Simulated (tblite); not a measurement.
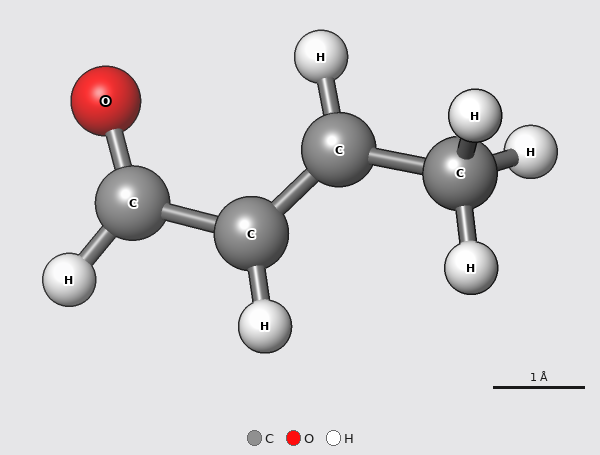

Fig. 1: The starting structure (ball-and-stick view, seen at a tilt).

# Geometry relaxation of C4H6O

- system: C4H6O ((E)-crotonaldehyde)
- method: GFN2-xTB geometry optimisation, gas phase (tblite 0.8.0)

## Input file
```
{"job": {"xc": "GFN2-xTB", "basis": "xTB", "kind": "relax"}, "charge": 0, "multiplicity": 1}
C     -1.753400     0.036100    -0.022800
C     -0.330800     0.166700     0.356900
C      0.706200    -0.198300    -0.419700
C      2.098500    -0.034800     0.024600
O      2.414300     0.403700     1.134800
H     -2.245300     1.022200    -0.001700
H     -1.883300    -0.373800    -1.030800
H     -2.278200    -0.609600     0.687900
H     -0.122100     0.566700     1.358500
H      0.548700    -0.605600    -1.410600
H      2.850900    -0.370800    -0.703000
```

The first line tells a small driver script what to run in tblite; the rest is the geometry in Å.

Hardware: 1 CPU thread, shared host.

Command:
```bash
OMP_NUM_THREADS=1 python <driver script> task.json out
```

## The program's output
```
step      E/eV     max force
  0    -425.41580    2.005
  1    -425.43242    2.220
  2    -425.46072    0.230
  3    -425.46356    0.141
  4    -425.46586    0.078
  5    -425.46618    0.053
  6    -425.46656    0.066
  7    -425.46678    0.039
  8    -425.46678    0.039
  9    -425.46681    0.028
 10    -425.46684    0.019
 11    -425.46689    0.019
 12    -425.46690    0.023
 13    -425.46691    0.008
 14    -425.46692    0.008
 15    -425.46693    0.007
 16    -425.46693    0.005
 17    -425.46693    0.005
 18    -425.46694    0.006
 19    -425.46694    0.006
 20    -425.46694    0.006
 21    -425.46695    0.007
 22    -425.46695    0.007
 23    -425.46695    0.006
 24    -425.46696    0.004
 25    -425.46696    0.004
```

## Trajectory as extended XYZ (Å, eV, eV/Å), 12 frames, from step=0 to step=25
```
11
Properties=species:S:1:pos:R:3:forces:R:3 step=0 energy=-425.41580
C    -1.7534    0.0361   -0.0228   -0.3980   0.1770  -0.2260
C    -0.3308    0.1667    0.3569    0.5120  -0.1210   0.0410
C     0.7062   -0.1983   -0.4197    0.0170   0.2880   0.3460
C     2.0985   -0.0348    0.0246   -0.2870   0.5200   1.8020
O     2.4143    0.4037    1.1348   -0.3130  -0.6760  -1.8610
H    -2.2453    1.0222   -0.0017    0.1690  -0.3090   0.1030
H    -1.8833   -0.3738   -1.0308    0.1380   0.0390   0.2370
H    -2.2782   -0.6096    0.6879    0.0730   0.1320  -0.0620
H    -0.1221    0.5667    1.3585   -0.0470  -0.1500  -0.4880
H     0.5487   -0.6056   -1.4106    0.0160   0.0300   0.0820
H     2.8509   -0.3708   -0.7030    0.1200   0.0700   0.0270
11
Properties=species:S:1:pos:R:3:forces:R:3 step=2 energy=-425.46072
C    -1.7591    0.0391   -0.0261    0.1090  -0.0060   0.0210
C    -0.3244    0.1642    0.3572   -0.2140  -0.0610  -0.0310
C     0.7068   -0.1932   -0.4146   -0.0140   0.0290  -0.0920
C     2.0886   -0.0338    0.0380   -0.0250  -0.0710   0.1280
O     2.4143    0.3988    1.1188    0.0400  -0.0520  -0.2200
H    -2.2422    1.0168    0.0005    0.0380  -0.0310   0.0800
H    -1.8804   -0.3733   -1.0265    0.0850  -0.0150   0.0450
H    -2.2767   -0.6067    0.6865    0.0360   0.0850  -0.0310
H    -0.1229    0.5639    1.3489    0.0040  -0.0430  -0.1850
H     0.5496   -0.6044   -1.4076    0.0480   0.0720   0.1620
H     2.8517   -0.3686   -0.7011   -0.1060   0.0910   0.1250
11
Properties=species:S:1:pos:R:3:forces:R:3 step=4 energy=-425.46586
C    -1.7563    0.0391   -0.0261   -0.0510  -0.0090  -0.0320
C    -0.3296    0.1601    0.3536   -0.0340   0.0220   0.0540
C     0.7039   -0.1899   -0.4147    0.0580  -0.0300  -0.0340
C     2.0841   -0.0392    0.0397   -0.0410   0.0140   0.0090
O     2.4181    0.3982    1.1129    0.0360   0.0240   0.0650
H    -2.2399    1.0149    0.0049    0.0190   0.0250   0.0500
H    -1.8756   -0.3741   -1.0241    0.0430  -0.0280  -0.0300
H    -2.2750   -0.6024    0.6852   -0.0110   0.0060   0.0320
H    -0.1228    0.5617    1.3393    0.0030  -0.0010  -0.0390
H     0.5519   -0.6014   -1.4013    0.0110  -0.0070  -0.0480
H     2.8467   -0.3643   -0.6953   -0.0340  -0.0140  -0.0270
11
Properties=species:S:1:pos:R:3:forces:R:3 step=6 energy=-425.46656
C    -1.7579    0.0387   -0.0272    0.0000  -0.0030   0.0060
C    -0.3308    0.1598    0.3537    0.0230  -0.0240  -0.0570
C     0.7044   -0.1905   -0.4153   -0.0450  -0.0010   0.0230
C     2.0827   -0.0387    0.0412    0.0250   0.0210   0.0240
O     2.4197    0.3989    1.1143   -0.0040  -0.0020   0.0030
H    -2.2388    1.0159    0.0077    0.0090   0.0110   0.0230
H    -1.8731   -0.3756   -1.0253    0.0180  -0.0130  -0.0140
H    -2.2754   -0.6017    0.6865   -0.0130   0.0030   0.0110
H    -0.1226    0.5618    1.3371    0.0040   0.0150   0.0110
H     0.5528   -0.6014   -1.4029    0.0180   0.0000  -0.0210
H     2.8444   -0.3644   -0.6958   -0.0340  -0.0070  -0.0070
11
Properties=species:S:1:pos:R:3:forces:R:3 step=9 energy=-425.46681
C    -1.7585    0.0384   -0.0275    0.0060  -0.0030   0.0040
C    -0.3312    0.1590    0.3523   -0.0120   0.0050   0.0140
C     0.7037   -0.1910   -0.4152    0.0200  -0.0120  -0.0150
C     2.0826   -0.0380    0.0426   -0.0100   0.0000  -0.0170
O     2.4204    0.3991    1.1150   -0.0050   0.0060   0.0180
H    -2.2378    1.0166    0.0100    0.0090  -0.0030   0.0040
H    -1.8712   -0.3767   -1.0262   -0.0020   0.0020   0.0070
H    -2.2760   -0.6011    0.6874   -0.0090   0.0010  -0.0030
H    -0.1223    0.5622    1.3360   -0.0020   0.0040  -0.0080
H     0.5541   -0.6013   -1.4041    0.0200   0.0040  -0.0010
H     2.8418   -0.3646   -0.6962   -0.0160  -0.0040  -0.0040
11
Properties=species:S:1:pos:R:3:forces:R:3 step=11 energy=-425.46689
C    -1.7580    0.0381   -0.0270   -0.0090  -0.0020  -0.0010
C    -0.3310    0.1589    0.3523    0.0120  -0.0080  -0.0050
C     0.7042   -0.1915   -0.4155   -0.0120   0.0100   0.0110
C     2.0823   -0.0375    0.0423   -0.0080  -0.0030   0.0050
O     2.4195    0.3992    1.1154    0.0000   0.0040   0.0030
H    -2.2370    1.0163    0.0104    0.0060   0.0030   0.0050
H    -1.8713   -0.3765   -1.0256    0.0000  -0.0020  -0.0010
H    -2.2769   -0.6010    0.6872   -0.0030  -0.0010   0.0020
H    -0.1225    0.5628    1.3356    0.0030   0.0040  -0.0040
H     0.5560   -0.6010   -1.4044    0.0100  -0.0040  -0.0110
H     2.8403   -0.3650   -0.6966    0.0020  -0.0010  -0.0050
11
Properties=species:S:1:pos:R:3:forces:R:3 step=13 energy=-425.46691
C    -1.7580    0.0379   -0.0268   -0.0060  -0.0010  -0.0010
C    -0.3308    0.1585    0.3523   -0.0060  -0.0050  -0.0010
C     0.7042   -0.1916   -0.4155   -0.0050   0.0050  -0.0040
C     2.0819   -0.0373    0.0425    0.0010  -0.0050   0.0050
O     2.4190    0.3993    1.1157    0.0030   0.0020  -0.0010
H    -2.2363    1.0163    0.0109    0.0030   0.0060   0.0040
H    -1.8714   -0.3765   -1.0254   -0.0010  -0.0030  -0.0040
H    -2.2775   -0.6010    0.6872   -0.0010  -0.0010   0.0040
H    -0.1224    0.5632    1.3352    0.0050   0.0020  -0.0020
H     0.5575   -0.6009   -1.4049    0.0040  -0.0020  -0.0030
H     2.8395   -0.3653   -0.6970    0.0030   0.0030   0.0030
11
Properties=species:S:1:pos:R:3:forces:R:3 step=15 energy=-425.46693
C    -1.7584    0.0377   -0.0267   -0.0010   0.0000   0.0000
C    -0.3312    0.1581    0.3522   -0.0020  -0.0010  -0.0030
C     0.7039   -0.1913   -0.4158    0.0030  -0.0020  -0.0020
C     2.0817   -0.0376    0.0428    0.0000   0.0000  -0.0060
O     2.4189    0.3995    1.1157    0.0020   0.0010   0.0030
H    -2.2358    1.0167    0.0114    0.0010   0.0020   0.0020
H    -1.8715   -0.3767   -1.0255   -0.0030   0.0000   0.0000
H    -2.2779   -0.6010    0.6874   -0.0010   0.0000   0.0010
H    -0.1221    0.5635    1.3348    0.0020  -0.0020  -0.0040
H     0.5584   -0.6010   -1.4054    0.0000   0.0010   0.0020
H     2.8393   -0.3652   -0.6970    0.0010   0.0020   0.0070
11
Properties=species:S:1:pos:R:3:forces:R:3 step=18 energy=-425.46694
C    -1.7587    0.0376   -0.0267    0.0010   0.0000   0.0000
C    -0.3314    0.1577    0.3518    0.0040   0.0000  -0.0020
C     0.7040   -0.1913   -0.4161    0.0000  -0.0010   0.0010
C     2.0816   -0.0375    0.0428    0.0010   0.0040   0.0050
O     2.4189    0.3996    1.1158   -0.0040   0.0000  -0.0010
H    -2.2354    1.0170    0.0119    0.0000  -0.0020   0.0000
H    -1.8721   -0.3767   -1.0254   -0.0050   0.0020   0.0020
H    -2.2782   -0.6010    0.6877    0.0000   0.0020  -0.0010
H    -0.1217    0.5634    1.3341    0.0000  -0.0020  -0.0010
H     0.5588   -0.6010   -1.4056   -0.0010  -0.0010  -0.0030
H     2.8395   -0.3650   -0.6963    0.0040  -0.0010  -0.0020
11
Properties=species:S:1:pos:R:3:forces:R:3 step=20 energy=-425.46694
C    -1.7589    0.0375   -0.0265    0.0010   0.0010   0.0000
C    -0.3313    0.1574    0.3512    0.0020   0.0000   0.0010
C     0.7042   -0.1916   -0.4165    0.0000   0.0010  -0.0020
C     2.0816   -0.0371    0.0429    0.0020  -0.0020   0.0040
O     2.4186    0.3998    1.1160   -0.0050   0.0030   0.0010
H    -2.2350    1.0172    0.0124   -0.0010  -0.0010   0.0000
H    -1.8731   -0.3766   -1.0252   -0.0040   0.0010   0.0000
H    -2.2786   -0.6008    0.6879    0.0020   0.0020   0.0000
H    -0.1213    0.5630    1.3334    0.0000   0.0000   0.0040
H     0.5592   -0.6011   -1.4059    0.0000  -0.0020  -0.0040
H     2.8400   -0.3649   -0.6956    0.0030   0.0000  -0.0040
11
Properties=species:S:1:pos:R:3:forces:R:3 step=22 energy=-425.46695
C    -1.7589    0.0375   -0.0264    0.0000   0.0010  -0.0010
C    -0.3311    0.1570    0.3507   -0.0010  -0.0010   0.0020
C     0.7044   -0.1918   -0.4170    0.0010   0.0000  -0.0030
C     2.0818   -0.0369    0.0431    0.0000  -0.0060  -0.0030
O     2.4179    0.4002    1.1163   -0.0040   0.0030   0.0010
H    -2.2347    1.0172    0.0129   -0.0010   0.0020   0.0000
H    -1.8744   -0.3765   -1.0249    0.0000   0.0000  -0.0020
H    -2.2788   -0.6005    0.6881    0.0040   0.0000   0.0020
H    -0.1210    0.5626    1.3328    0.0000   0.0000   0.0040
H     0.5595   -0.6014   -1.4066    0.0020  -0.0010   0.0000
H     2.8407   -0.3648   -0.6951   -0.0010   0.0020   0.0010
11
Properties=species:S:1:pos:R:3:forces:R:3 step=25 energy=-425.46696
C    -1.7590    0.0376   -0.0264    0.0000   0.0010   0.0000
C    -0.3309    0.1566    0.3504    0.0000   0.0010  -0.0010
C     0.7046   -0.1920   -0.4175   -0.0020  -0.0020   0.0020
C     2.0818   -0.0372    0.0432   -0.0030   0.0020  -0.0010
O     2.4168    0.4007    1.1165   -0.0010  -0.0010  -0.0020
H    -2.2346    1.0175    0.0133    0.0000   0.0010   0.0000
H    -1.8755   -0.3763   -1.0249    0.0020   0.0010   0.0010
H    -2.2785   -0.6002    0.6886    0.0030   0.0000   0.0010
H    -0.1207    0.5622    1.3327    0.0000  -0.0030  -0.0020
H     0.5600   -0.6018   -1.4071    0.0010   0.0000   0.0010
H     2.8413   -0.3646   -0.6946   -0.0010   0.0000   0.0020
```

## Results in brief

- outcome: converged
- total energy: −425.4670 eV
- peak memory: 0.18 GiB

Time and hardware: the GFN2-xTB geometry optimisation behind this (11 atoms in its input) took 0.06 s on one thread of Arm Neoverse V2. The machine was shared with other jobs, which can slow a run.
